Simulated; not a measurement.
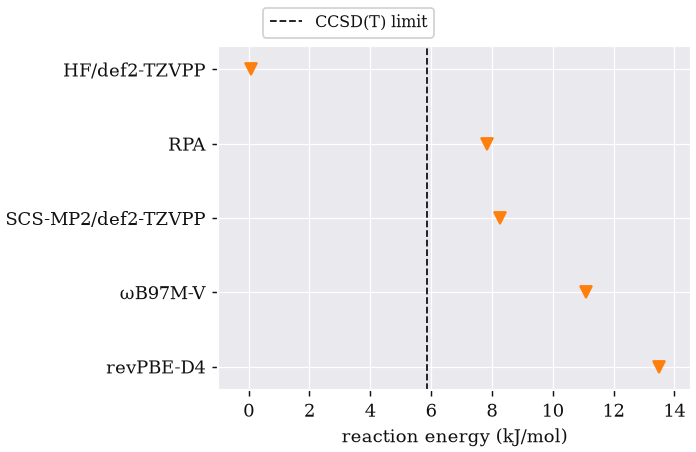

Electronic reaction energy of C₂H₅BF₂ (CCB(F)F) + GeSiH₃OCl ([SiH3][O][Ge][Cl]) [singlet] → BSiH₃OF₂ (FB(F)O[SiH3]) + C₂H₅ClGe (C[CH2][Ge][Cl]) [singlet] (SMILES in brackets) at several levels (functionals in def2-TZVPP unless a basis is named), isolated molecules at PBE0-D4 triple-zeta geometries, minima by their frequencies, no zero-point or thermal terms. The line is frozen-core CCSD(T) at the basis limit (MP2 extrapolated from triple and quadruple zeta, plus CCSD(T) less MP2 in a smaller set). RPA holds a correlation term that converges slowly with the basis, so part of the distance to the limit is basis error. The distance of SCS-MP2/def2-TZVPP to the limit includes basis error.

Q: Which level comes closest to the line (CCSD(T) limit), and which misses most?

A: Closest RPA (7.8 kJ/mol), against 5.9 kJ/mol; farthest revPBE-D4 (13.5 kJ/mol).

Q: Give the values.

A:
| level | kJ/mol | less CCSD(T) limit |
| --- | --- | --- |
| HF/def2-TZVPP | 0.1 | −5.8 |
| RPA | 7.8 | 2.0 |
| SCS-MP2/def2-TZVPP | 8.3 | 2.4 |
| ωB97M-V | 11.1 | 5.2 |
| revPBE-D4 | 13.5 | 7.6 |
| CCSD(T) limit | 5.9 | 0.0 |

Known limits of this run: no scalar relativity up to krypton; outer-core shells are correlated without core-valence functions, which makes the correlated values less sure; one conformer of each flexible molecule.
